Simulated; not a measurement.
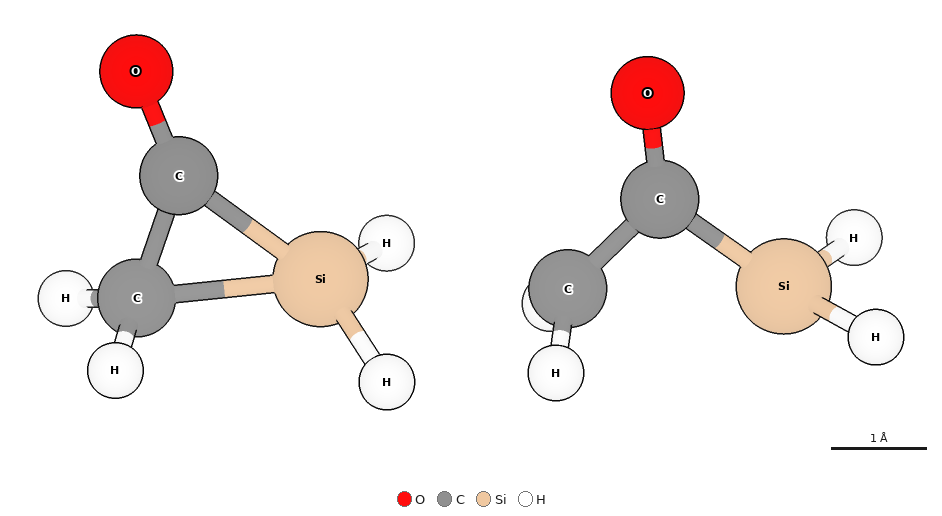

Two geometries of C2H4OSi, drawn at one scale. One is the start of a relaxation, the other its converged end. Style: ball-and-stick. Shown at a tilt.

All numbers below come from an electronic-structure code, RKS revPBE-D4/def2-SVP. Settings: no spin polarisation; force threshold 0.015 eV/Å; at most 40 steps.

> Which one is relaxed?

The left one is the relaxed one. The run was meant to prepare an end point of a later path (torsion) calculation, from a guessed geometry; whether the relaxed structure still is that end point isn't judged here. After 14 accepted moves (15 points after the start) the energy has fallen by 49.8 kcal/mol. The largest force component goes from 5.1 to 0.0037 eV/Å. The line search rejected the trial step at point 14 of the run, counted from 0. An H atom moves most after the best rigid fit: 0.52 Å. By element the largest moves are H 0.52 Å, O 0.49 Å, C 0.45 Å, Si 0.13 Å. Near-neighbour distances that change, for instance: C–Si 2.282 → 1.946 Å, C–Si 1.683 → 1.938 Å, C–C 1.395 → 1.491 Å, C–H 1.069 → 1.111 Å. Bond angles that change, for instance: C–C–Si 95.3° → 67.7°, O–C–Si 134.6° → 148.6°, C–C–H 120.5° → 111.6°. Cost: 37 s on 1 thread of Arm Neoverse V1, on a shared host, peak memory 0.14 GiB.
